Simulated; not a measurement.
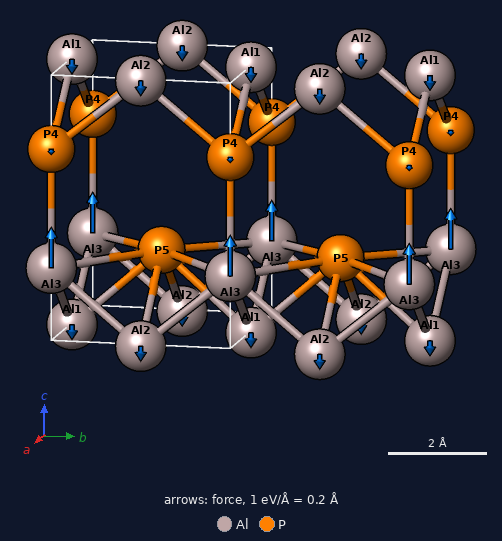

Starting geometry of a crystal of Al₃P₂ (a generated structure, set up in P4mm) (coarse preliminary run) with the computed forces as blue arrows. The picture is a ball-and-stick view of the cell of the calculation, repeated 1 × 2 × 1 with one cell outlined, seen slightly off an axis.

All numbers below come from DFT PBE, scalar-relativistic, plane waves, PAW. Set-up: plane-wave cutoff 420 eV; k-point mesh 4 × 4 × 4; occupations gaussian; smearing width 0.1 eV; no spin polarisation; cell and atoms relaxed; force threshold 0.04 eV/Å; at most 70 steps.

Is this structure relaxed? If not, where do the atoms go?

It isn't relaxed: the largest force vector, on Al3, is 4.40 eV/Å. The final displacements follow the starting forces only in part (cosine between the two patterns 0.66). Over 5 accepted moves (6 points after the start) the energy falls by 292 meV per atom. Largest force component: 4.4 eV/Å at the start, 0.024 eV/Å at the end. Pressure: 17.36 GPa at the start and 0.27 GPa at the end. The SCF was repeated once at an unchanged geometry on a basis and grid sized afresh for the cell, which shifted the energy by 3.6 meV per atom at most. The atom that moves furthest relative to the cell is P5 (0.37 Å along −c). Largest moves by element: P 0.37 Å, Al 0.36 Å. Cell: a = b 3.772 → 4.051 Å (+7.4 %), c 5.556 → 5.985 Å (+7.7 %). Volume +24.2 %. Among the contacts that change: Al1–Al3 2.440 → 2.912 Å, Al3–P5 2.669 → 2.932 Å, Al1–P4 2.418 → 2.471 Å, Al3–P4 2.495 → 2.477 Å. Among the angles between lasting bonds that change: P5–Al1–P5 97.8° → 108.1°, Al1–P5–Al1 97.8° → 108.1°, P4–Al1–P4 102.5° → 110.1°. The space group stays P4mm (No. 99).

Limits of the set-up: the k-point mesh may be coarse for a cell with partly filled bands.

Cost: the PBE cell relaxation behind this (5 atoms in its input) needed 17 s of wall time on one thread of Intel Xeon Platinum 8488C (Sapphire Rapids), with a peak memory of 0.39 GiB. Launch command: `dft run input.yaml --threads 1 --pin off --max-ram 2560MiB --backend cpu --events-out ev --progress --plain --runs-dir out`. The host was shared with other jobs. The program was a development build.
